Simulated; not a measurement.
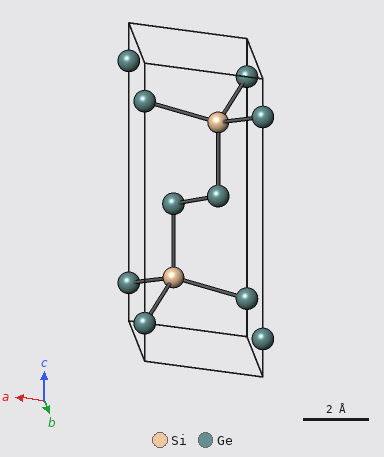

The image is a ball-and-stick drawing of a crystal, viewed from a general direction. Thin lines show the conventional unit cell, with boundary atoms drawn in all their periodic places.

SiGe$_{2}$, space group P-3m1 (No. 164), a = 4.00 Å, b = 4.00 Å, c = 9.79 Å, α = 90.00°, β = 90.00°, γ = 120.00°.

Theory: DFT PBE, scalar-relativistic, plane waves, PAW. Numerical settings: E_cut = 420 eV, k-point mesh 12×12×4, Gaussian smearing of 0.02 eV, no spin polarisation.

> How large a gap does the method give, if there is one?

A semiconductor at this level, with a gap of 0.47 eV on the k-mesh (the true edges may lie between mesh points, so the gap can be somewhat smaller).

The structure was taken from a structure type filled with these elements by a generator (whether the compound takes this form wasn't checked). Earlier steps of the study, as a rule a relaxation of our own, may have changed the cell and positions, so they can lie some per cent off the listed ones. The program was used for an electronic-structure calculation on it.

The run behind this (6 atoms in its input) needed 4.6 min on 4 threads of Arm Neoverse V2, with a peak memory of 3.3 GiB. The command was `dft run input.yaml --threads 4 --pin off --max-ram 8192MiB --backend cpu --events-out ev --progress --plain --runs-dir out`. The host was shared with other jobs. The program was a development build.
